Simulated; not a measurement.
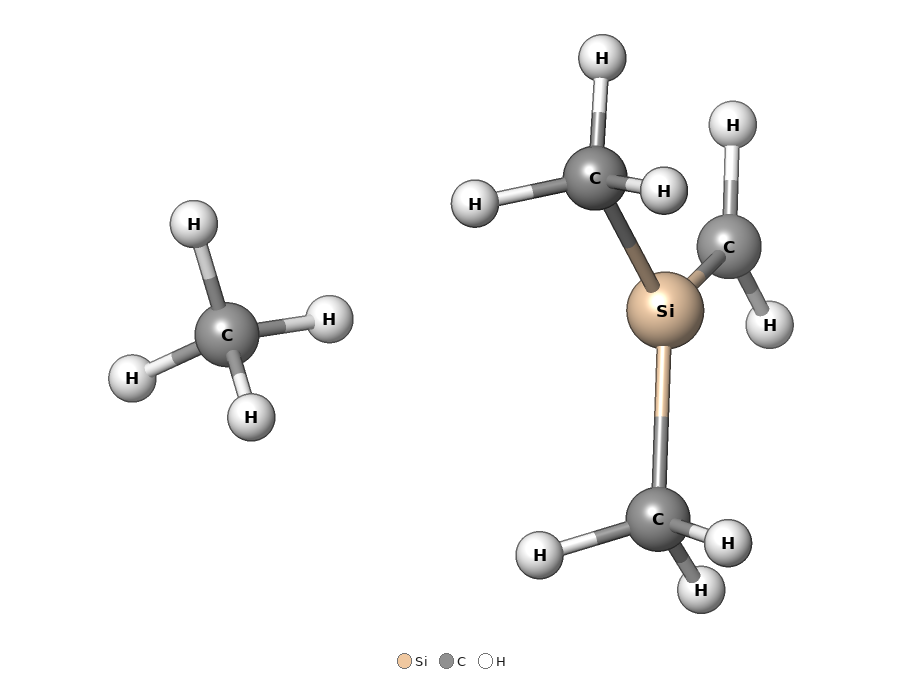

The computed structure is the end point of a PBE0-D4/def2-TZVP optimisation. Properties computed with RHF-CCSD(T), frozen core/def2-TZVPP.

Predict the main results.

The species is C4H12Si.
- T1 diagnostic: 0.011

The CCSD(T)/def2-TZVPP run behind this (17 atoms in its input) took 57 s of wall time on 8 threads of Intel Xeon 6975P-C. The host was shared with other jobs. The program was a development build.
